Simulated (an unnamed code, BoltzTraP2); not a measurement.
# LaScSe3 (invented, perovskite type): deformation potentials from strained cells

Aim: how do the band edges of LaScSe3 (invented, perovskite type) move and split under small strains? The cell was relaxed beforehand at this level; its volume lies 17.2 % under that of the starting entry.

Program: the unnamed code. Level of theory: DFT PBE, scalar-relativistic, plane waves, PAW. Results are calculated unless marked as measured.

## 1. Set-up

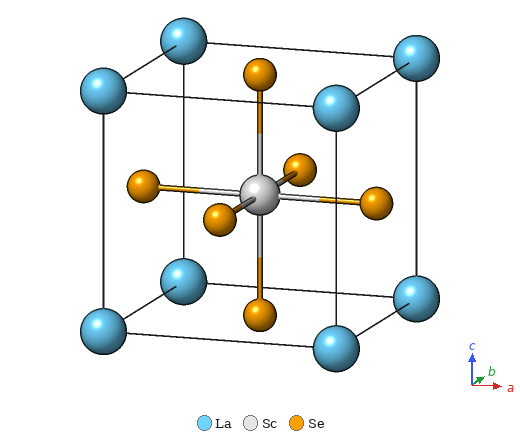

Start, viewed slightly off an axis; lanthanum blue, scandium white, selenium orange. Some periodic images of atoms are drawn too.

## 2. Tight relaxation

The runs that follow take small differences, which need a base closer to rest than an ordinary relaxation gives.

Contents of input.yaml:

```yaml
crystal:
  lattice:
    - [5.1173810801, 0.0, 0.0]
    - [0.0, 5.1173810801, 0.0]
    - [0.0, 0.0, 5.1173810801]
  atoms:
    - { symbol: La, position: [0.0, 0.0, 0.0] }
    - { symbol: Sc, position: [0.5, 0.5, 0.5] }
    - { symbol: Se, position: [0.5, 0.5, 0.0] }
    - { symbol: Se, position: [0.5, 0.0, 0.5] }
    - { symbol: Se, position: [0.0, 0.5, 0.5] }
kpoints:
  mp_grid: { grid: [6, 6, 6] }
hamiltonian:
  xc: pbe
scf:
  occupations: { method: fixed }
output:
  forces: true
  stress: true
  eigenvalues: true
relax:
  adjacent_minimum: "off"
  f_tol: 0.001
  max_steps: 60
  cell: { stress_tol: 0.01 }
```

Run with:

```bash
$ dft run input.yaml --threads 4 --pin off --max-ram 9216MiB --backend cpu --events-out ev --progress --plain --runs-dir out
```

Numbers of over 12 decimals in the logs are rounded to 6 here.

The log of the run:

```text
Engine: dft, x86_64-unknown-linux-gnu
Pseudopotentials: kind: paw
Pseudopotential: La, paw, valence charge 11, recommended cutoff 420 eV (normal), La.paw
Pseudopotential: Sc, paw, valence charge 11, recommended cutoff 420 eV (normal), Sc.paw
Pseudopotential: Se, paw, valence charge 16, recommended cutoff 420 eV (normal), Se.paw
Functional definition: PBE
  parameter kappa = 0.804
[...]
cell:  # Å, volume = 134.0119 Å³
    - [5.1173810801, 0.0, 0.0]
    - [0.0, 5.1173810801, 0.0]
    - [0.0, 0.0, 5.1173810801]
  atoms:
    - { symbol: La, position: [0.0, 0.0, 0.0] }
    - { symbol: Sc, position: [0.5, 0.5, 0.5] }
    - { symbol: Se, position: [0.5, 0.5, 0.0] }
    - { symbol: Se, position: [0.5, 0.0, 0.5] }
    - { symbol: Se, position: [0.0, 0.5, 0.5] }
[key lines of the parts left out:]
SCF converged after 7 iterations
Free energy (F): -24800.770391 eV
Fermi energy:    9.196371 eV
P = ⅓ Tr σ = 0.0029 GPa (0.029 kbar)
```

The job ended after 4.6 s (4 threads of Intel Xeon Platinum 8259CL at 2.50GHz (Skylake/Cascade Lake), shared host; peak memory 0.62 GiB).

Little changed from the start: no atom moved by 0.005 Å and no cell edge by 0.1 %.

Numbers from this step:

```yaml
free_energy: -24800.7704 eV
pressure: 0.002855 GPa
energy_per_atom: -4960.1541 eV
volume_per_atom: 26.80 Å³
vbm_k: -0.5, -0.5, -0.5
cbm_k: 0, 0, 0
gap_on_the_ground_state_mesh: 0.7814 eV
direct_gap_on_the_ground_state_mesh: 0.8803 eV
```

## 3. Effective masses

The curvature is taken from levels at small steps around each extremum, in 13 directions and at two step lengths.

input.yaml, the sections that differ from step 2:

```yaml
scf:
  occupations: { method: gaussian, width: 0.01 }
  n_extra_bands: 11
output:
  eigenvalues: true
  eigenstates:
    kpoints:
      - [0.0, 0.0, 0.0]
      - [0.006515652, 0.0, 0.0]
      - [0.0, 0.006515652, 0.0]
      - [0.0, 0.0, 0.006515652]
      - [0.004607262, 0.004607262, 0.0]
      - [0.004607262, -0.004607262, 0.0]
      - [0.004607262, 0.0, 0.004607262]
      - [0.004607262, 0.0, -0.004607262]
      [... 151 more points cut here ...]
checkpoint:
  read: start.run
  write: ck
  compress: false
  write_wavefunctions: false
  write_every: 100000
# crystal, kpoints, hamiltonian: as in step 2
# relax: removed
```

The log of the run:

```text
Warning: checkpoint.read: basis.xc_grid differs: saved 2, current 1 (points along each axis for each point of the dense box; where the key is left out runs that use forces, runs that use the stress, dielectric runs by a finite field, finite-displacement phonons, runs of phonons.displacement_patterns under a GGA or a meta-GGA, phonons by method: dfpt, dielectric runs by the response, runs on support functions, runs on [...]
[...]
--- Band table (eV; the first three rows and the last of 20) ---
  k-point 0: bands = [... 31 lower, 7.8916, 9.0976, 9.0976, 9.0976, 9.9778, 9.9778, 9.9778, 10.0882, ... 7 higher]
  k-point 1: bands = [... 31 lower, 7.5825, 8.2997, 8.8883, 8.8883, 9.9840, 10.0797, 10.1070, 10.1239, ... 7 higher]
  k-point 2: bands = [... 31 lower, 7.1005, 7.1005, 8.6378, 8.6378, 9.9889, 10.0721, 10.1099, 10.1209, ... 7 higher]
  k-point 19: bands = [... 31 lower, 6.6106, 9.1964, 9.1964, 9.1964, 10.1010, 10.1010, 10.1010, 10.1782, ... 7 higher]
[key lines of the parts left out:]
SCF converged after 6 iterations
Free energy (F): -24800.770353 eV
Fermi energy:    9.587098 eV
```

It took 8.6 s on 4 threads; peak memory 0.82 GiB.

This step gave:

```
gap                                 : 0.7814 eV
direct gap on the ground-state mesh : 0.8802 eV
least direct gap at the extrema     : 0.8802 eV
```

Principal masses from central differences at 0.008 and 0.03 1/Å; none where several bands meet, where no mass tensor could be fitted or where the gap at the point is too small for a parabola. Band extrema:

```csv
band,point,k1,k2,k3,valleys in the zone,degeneracy,E - E_VBM (eV),direct gap there (eV),m1 (m_e),m2 (m_e),m3 (m_e),DOS mass of one valley (m_e),conductivity mass (m_e),non-parabolicity (1/eV)
conduction,Γ,0,0,0,1,3,0.7814,0.8802,-,-,-,-,-,-
valence,R,-0.5,-0.5,-0.5,1,3,0,0.9046,-,-,-,-,-,-
valence,Γ,0,0,0,1,3,-0.0988,0.8802,-,-,-,-,-,-
```

The refined gap is 0.781 eV, within a few meV of the value on the ground-state mesh. The valence top is threefold here, which spin–orbit coupling would split.

## 4. Strained cell: uniform, +0.5 %

Uniform scaling of the cell gives the volume potentials and the stiffness against it.

The cell differs from the one that the last finished run ended in (a 5.117 → 5.143 Å, b 5.117 → 5.143 Å, c 5.117 → 5.143 Å).

Contents of input.yaml:

```yaml
crystal:
  lattice:
    - [5.1429679855, 0.0, 0.0]
    - [0.0, 5.1429679855, 0.0]
    - [0.0, 0.0, 5.1429679855]
  atoms:
    - { symbol: La, position: [0.0, 0.0, 0.0] }
    - { symbol: Sc, position: [0.5, 0.5, 0.5] }
    - { symbol: Se, position: [0.5, 0.5, 0.0] }
    - { symbol: Se, position: [0.5, 0.0, 0.5] }
    - { symbol: Se, position: [0.0, 0.5, 0.5] }
kpoints:
  mp_grid: { grid: [4, 4, 4] }
hamiltonian:
  xc: pbe
scf:
  occupations: { method: gaussian, width: 0.01 }
  n_extra_bands: 9
output:
  forces: true
  stress: true
  eigenvalues: true
  eigenstates: { kpoints: [[0.0, 0.0, 0.0], [0.5, 0.5, 0.5]] }
  write_potential: true
  volumetric_format: npy
```

The log of the run:

```text
[...]
Crystal: 5 atoms, lattice volume = 136.032 Å³
Basis set: ecut = 420 eV, 2601 PW (Γ), exchange–correlation on 72×72×72 points (8 copies of the dense FFT grid, shifted against one another)
Bands: 44, of which v1, the nominal top of the filled ones, is band 35 counted from 1 (34 counted from 0)
Symmetry: 48 space group operations
[...]
k-points: 10 of 64
[...]
k-point 0: bands = [... 31 lower, 7.7226, 8.8851, 8.8851, 8.8851, 9.7944, 9.7944, 9.7944, 9.9019, ... 5 higher]
  k-point 1: bands = [... 31 lower, 7.1701, 7.4849, 8.5474, 8.5474, 9.7819, 9.8567, 9.8876, 9.9038, ... 5 higher]
  k-point 2: bands = [... 31 lower, 6.7311, 6.7483, 8.3392, 8.3392, 9.7779, 9.8487, 9.8851, 9.8913, ... 5 higher]
  k-point 9: bands = [... 31 lower, 6.4432, 8.9975, 8.9975, 8.9975, 9.8776, 9.8776, 9.8776, 9.9521, ... 5 higher]
[key lines of the parts left out:]
SCF converged after 7 iterations
Free energy (F): -24800.750781 eV
Fermi energy:    9.387715 eV
P = ⅓ Tr σ = -0.8394 GPa (-8.394 kbar)
```

The job ended after 1.9 s (4 threads; peak memory 0.6 GiB; 5.9 s of CPU time).

A gap read on the k-mesh alone can miss the band edges.

From the run's Fermi level; bands 1 to 35 are filled. Levels at the listed points:

```csv
k1,k2,k3,band 33 (eV),band 34 (eV),band 35 (eV),band 36 (eV),band 37 (eV),band 38 (eV)
0,0,0,-0.5026,-0.5026,-0.5026,0.4067,0.4067,0.4067
0.5,0.5,0.5,-0.3902,-0.3902,-0.3902,0.4898,0.4898,0.4898
```

The pressure is -0.84 GPa.

## 5. Strained cell: uniform, -0.5 %

The opposite sign, so that central differences cancel the even orders.

The cell differs from the one that the last finished run ended in (a 5.143 → 5.092 Å, b 5.143 → 5.092 Å, c 5.143 → 5.092 Å).

Edit input.yaml of step 4 so:

```diff
@@ -2,5 +2,5 @@
   lattice:
-    - [5.1429679855, 0.0, 0.0]
-    - [0.0, 5.1429679855, 0.0]
-    - [0.0, 0.0, 5.1429679855]
+    - [5.0917941747, 0.0, 0.0]
+    - [0.0, 5.0917941747, 0.0]
+    - [0.0, 0.0, 5.0917941747]
   atoms:
```

The log of the run:

```text
[...]
Crystal: 5 atoms, lattice volume = 132.012 Å³
Basis set: ecut = 420 eV, 2553 PW (Γ), exchange–correlation on 72×72×72 points (8 copies of the dense FFT grid, shifted against one another)
Bands: 44, of which v1, the nominal top of the filled ones, is band 35 counted from 1 (34 counted from 0)
Symmetry: 48 space group operations
[...]
k-points: 10 of 64
[...]
k-point 0: bands = [... 31 lower, 8.0702, 9.3198, 9.3198, 9.3198, 10.1553, 10.1553, 10.1553, 10.2795, ... 5 higher]
  k-point 1: bands = [... 31 lower, 7.4919, 7.8723, 8.9626, 8.9626, 10.1969, 10.3101, 10.3493, 10.3664, ... 5 higher]
  k-point 2: bands = [... 31 lower, 7.0415, 7.0460, 8.7461, 8.7461, 10.2143, 10.3112, 10.3540, 10.3593, ... 5 higher]
  k-point 9: bands = [... 31 lower, 6.7760, 9.4075, 9.4075, 9.4075, 10.3442, 10.3442, 10.3442, 10.4250, ... 5 higher]
[key lines of the parts left out:]
SCF converged after 7 iterations
Free energy (F): -24800.748960 eV
Fermi energy:    9.781395 eV
P = ⅓ Tr σ = 1.0315 GPa (10.315 kbar)
```

It took 1.8 s on 4 threads; peak memory 0.57 GiB; 5.5 s of CPU time.

From the run's Fermi level; bands 1 to 35 are filled. Levels at the listed points:

```csv
k1,k2,k3,band 33 (eV),band 34 (eV),band 35 (eV),band 36 (eV),band 37 (eV),band 38 (eV)
0,0,0,-0.4616,-0.4616,-0.4616,0.3739,0.3739,0.3739
0.5,0.5,0.5,-0.3739,-0.3739,-0.3739,0.5628,0.5628,0.5628
```

The pressure is 1.03 GPa.

The run ends at a pressure of 1.03 GPa.

## 6. Strained cell: along z, +0.5 %

A stretch along z lowers the symmetry: it can split degenerate edges and shift valleys on the z axis against those on x and y.

The cell differs from the one that the last finished run ended in (a 5.092 → 5.117 Å, b 5.092 → 5.117 Å, c 5.092 → 5.143 Å).

Edit input.yaml of step 5 so:

```diff
@@ -2,5 +2,5 @@
   lattice:
-    - [5.0917941747, 0.0, 0.0]
-    - [0.0, 5.0917941747, 0.0]
-    - [0.0, 0.0, 5.0917941747]
+    - [5.1173810801, 0.0, 0.0]
+    - [0.0, 5.1173810801, 0.0]
+    - [0.0, 0.0, 5.1429679855]
   atoms:
```

The log of the run:

```text
[...]
Crystal: 5 atoms, lattice volume = 134.682 Å³
Basis set: ecut = 420 eV, 2601 PW (Γ), exchange–correlation on 72×72×72 points (8 copies of the dense FFT grid, shifted against one another)
Bands: 44, of which v1, the nominal top of the filled ones, is band 35 counted from 1 (34 counted from 0)
Symmetry: 16 space group operations
[...]
k-points: 18 of 64
[...]
k-point 0: bands = [... 31 lower, 7.8371, 9.0240, 9.0302, 9.0302, 9.9108, 9.9108, 9.9199, 10.0116, ... 5 higher]
  k-point 1: bands = [... 31 lower, 7.2802, 7.6131, 8.6976, 8.6976, 9.9229, 10.0091, 10.0378, 10.0554, ... 5 higher]
  k-point 2: bands = [... 31 lower, 6.8418, 6.8563, 8.4908, 8.4908, 9.9237, 10.0026, 10.0388, 10.0448, ... 5 higher]
  k-point 17: bands = [... 31 lower, 6.5599, 9.1214, 9.1214, 9.1541, 10.0304, 10.0304, 10.0328, 10.1077, ... 5 higher]
[key lines of the parts left out:]
SCF converged after 7 iterations
Free energy (F): -24800.754697 eV
Fermi energy:    9.532370 eV
P = ⅓ Tr σ = -0.2406 GPa (-2.406 kbar)
```

Run time: 2.6 s. Hardware: 4 threads; peak memory 0.61 GiB; 8.8 s of CPU time.

From the run's Fermi level; bands 1 to 35 are filled. Levels at the listed points:

```csv
k1,k2,k3,band 33 (eV),band 34 (eV),band 35 (eV),band 36 (eV),band 37 (eV),band 38 (eV)
0,0,0,-0.5084,-0.5022,-0.5022,0.3784,0.3784,0.3875
0.5,0.5,0.5,-0.4109,-0.4109,-0.3783,0.498,0.498,0.5005
```

At this level the gap is 0.76 eV on the k-mesh of the self-consistent run, which can miss the band edges.

## 7. Strained cell: along z, -0.5 %

The same strain reversed: the difference of the two runs gives the linear term.

The cell differs from the one that the last finished run ended in (c 5.143 → 5.092 Å).

Edit input.yaml of step 6 so:

```diff
@@ -4,3 +4,3 @@
     - [0.0, 5.1173810801, 0.0]
-    - [0.0, 0.0, 5.1429679855]
+    - [0.0, 0.0, 5.0917941747]
   atoms:
```

The log of the run:

```text
[...]
Crystal: 5 atoms, lattice volume = 133.342 Å³
Basis set: ecut = 420 eV, 2577 PW (Γ), exchange–correlation on 72×72×72 points (8 copies of the dense FFT grid, shifted against one another)
Bands: 44, of which v1, the nominal top of the filled ones, is band 35 counted from 1 (34 counted from 0)
Symmetry: 16 space group operations
[...]
k-points: 18 of 64
[...]
k-point 0: bands = [... 31 lower, 7.9533, 9.1709, 9.1709, 9.1772, 10.0278, 10.0373, 10.0373, 10.1370, ... 5 higher]
  k-point 1: bands = [... 31 lower, 7.3791, 7.7407, 8.8085, 8.8085, 10.0559, 10.1545, 10.1956, 10.2114, ... 5 higher]
  k-point 2: bands = [... 31 lower, 6.9280, 6.9358, 8.5905, 8.5905, 10.0664, 10.1536, 10.1965, 10.2020, ... 5 higher]
  k-point 17: bands = [... 31 lower, 6.6709, 9.2472, 9.2798, 9.2798, 10.1850, 10.1876, 10.1876, 10.2653, ... 5 higher]
[key lines of the parts left out:]
SCF converged after 7 iterations
Free energy (F): -24800.754106 eV
Fermi energy:    9.653843 eV
P = ⅓ Tr σ = 0.3828 GPa (3.828 kbar)
```

Wall time 2.7 s (4 threads); peak memory 0.6 GiB.

From the run's Fermi level; bands 1 to 35 are filled. Levels at the listed points:

```csv
k1,k2,k3,band 33 (eV),band 34 (eV),band 35 (eV),band 36 (eV),band 37 (eV),band 38 (eV)
0,0,0,-0.4829,-0.4829,-0.4766,0.3739,0.3834,0.3834
0.5,0.5,0.5,-0.4066,-0.374,-0.374,0.5312,0.5338,0.5338
```

The run ends at a pressure of 0.38 GPa.

[end of part 1 of 2]

[Launcher and loader lines and one remark on files are left out of these logs.]

[Logs are printed without paths, hosts, clocks, repeated set-up lines and the standing remarks that a program may print on its own settings, such as how far it seeks lower states.]

[Hosts, paths, dates, database ids (printed as entryN), source tags and the programs' standing remarks are cut or masked in the printed files.]
